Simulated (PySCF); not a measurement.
# CH2 (SMILES [CH2]): UM06-2X/SBKJC (core potential)

Aim: the energy change on altering one bond length of CH2 at UM06-2X/SBKJC (core potential), from 2 runs. Input form: a Python script.

The calculation is run with PySCF 2.14.0.

10 further runs of the same task are left out: 10 set aside as unsound or not needed.

### 1 The system as given

The species is CH2 (3 atoms), meant as a triplet with charge 0. As SMILES, `[CH2]`. The shape is that of a GFN2-xTB optimisation.

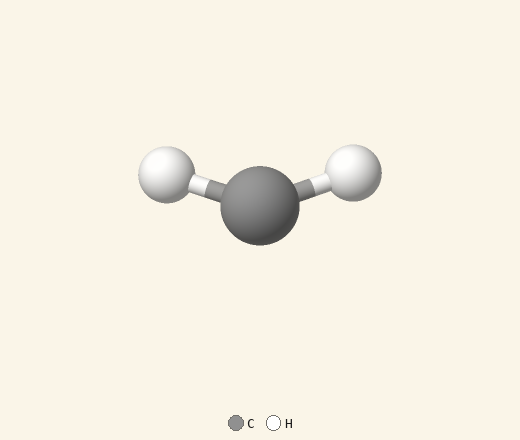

Viewed from a chosen angle; carbon grey, hydrogen white.

### 2 The energy at UM06-2X/SBKJC (core potential)

Contents of job.py:

```python
# [CH2]
from pyscf import gto, dft

molecule = gto.M(
    atom='''
C      0.304643    -0.389643     0.128407
H      1.036382     1.382732     0.719683
H     -1.341025    -0.993089    -0.848090
''',
    unit='bohr',
    basis='sbkjc',
    verbose=3,
    ecp={'C': 'sbkjc'},
    max_memory=1860,
    spin=2,
    charge=0,
)

mf = dft.UKS(molecule, xc='m06-2x')
mf.grids.level = 5
mf.conv_tol = 1e-10
mf.kernel()
if not mf.converged:
    mf = mf.newton().run(mf.mo_coeff, mf.mo_occ)

energy = mf.e_tot
print('E(%s) = %.9f' % ('M06-2X', energy))
```

Launch:

```sh
OMP_NUM_THREADS=1 python job.py
```

The program printed:

```text
WARN: HOMO -0.0475060099718765 >= LUMO -0.0866435446533997

converged SCF energy = -6.66735720976474  <S^2> = 2.006077  2S+1 = 3.0040486
E(M06-2X) = -6.667357210
```

It took 2.4 s on 1 thread of Arm Neoverse V1, shared host; peak memory 0.17 GiB.

### 3 The distorted shape, same level

Contents of calc.py:

```python
from pyscf import gto, dft

system = gto.M(
    atom='C 0.857890 0.049274 0.481342; H 1.245110 0.987174 0.794232; H -0.709640 -0.525520 -0.448790',
    basis='sbkjc',
    max_memory=1860,
    spin=2,
    ecp={'C': 'sbkjc'},
    verbose=4,
)

myscf = dft.UKS(system, xc='m06-2x')
myscf.grids.level = 5
myscf.conv_tol = 1e-10
myscf.kernel()
if not myscf.converged:
    myscf = myscf.newton().run(myscf.mo_coeff, myscf.mo_occ)

e_tot = myscf.e_tot
print(f'total energy: {e_tot:.8f} hartree')
```

Launch:

```sh
OMP_NUM_THREADS=1 python calc.py
```

The program printed:

```text
PySCF version 2.14.0

[INPUT] num. atoms = 3
[INPUT] num. electrons = 6
[INPUT] charge = 0
[INPUT] spin (= nelec alpha-beta = 2S) = 2
[INPUT] symmetry False subgroup None
[INPUT] Mole.unit = angstrom
[INPUT] Symbol           X                Y                Z      unit          X                Y                Z       unit  Magmom
[INPUT]  1 C      0.857890000000   0.049274000000   0.481342000000 AA    1.621177145003   0.093114365062   0.909604552250 Bohr   0.0
[INPUT]  2 H      1.245110000000   0.987174000000   0.794232000000 AA    2.352916894957   1.865488497291   1.500880959366 Bohr   0.0
[INPUT]  3 H     -0.709640000000  -0.525520000000  -0.448790000000 AA   -1.341025247036  -0.993088872981  -0.848090187444 Bohr   0.0

nuclear repulsion = 3.29224058044174
number of shells = 8
number of NR pGTOs = 22
number of NR cGTOs = 12
basis = sbkjc
ecp = {'C': 'sbkjc'}

[... 35 lines left out ...]
WARN: HOMO -0.0262713445838973 >= LUMO -0.105291291540198
[... 58 lines left out ...]
converged SCF energy = -6.53486546238679  <S^2> = 2.0726171  2S+1 = 3.0480269
total energy: -6.53486546 hartree
```

It took 3.6 s on 1 thread of Arm Neoverse V1, shared host; peak memory 0.17 GiB.

### 4 Summary of results

Level: UM06-2X/SBKJC (core potential).

| quantity | value |
| --- | --- |
| first shape: total energy | -6.66736 Eh |
| first shape: dipole moment | 0.95 D |
| first shape: HOMO energy (highest over α and β) | -8.04 eV |
| first shape: LUMO energy (lowest over α and β) | -1.00 eV |
| first shape: ⟨S²⟩ | 2.006 |
| distorted shape: total energy | -6.53487 Eh |
| distorted shape: dipole moment | 0.94 D |
| distorted shape: HOMO energy (highest over α and β) | -8.24 eV |
| distorted shape: LUMO energy (lowest over α and β) | -1.96 eV |
| distorted shape: ⟨S²⟩ | 2.073 |
| energy change with the C1–H3 bond stretched from 1.062 to 1.911 Å | 3.605 eV |

With the C1–H3 bond stretched from 1.062 to 1.911 Å the energy rises by 3.61 eV (348 kJ/mol). The first shape isn't relaxed at this level, so the change isn't measured from a minimum. Mulliken charges (first shape) run from -0.39 on C1 to +0.19 on H2; they depend strongly on the basis.
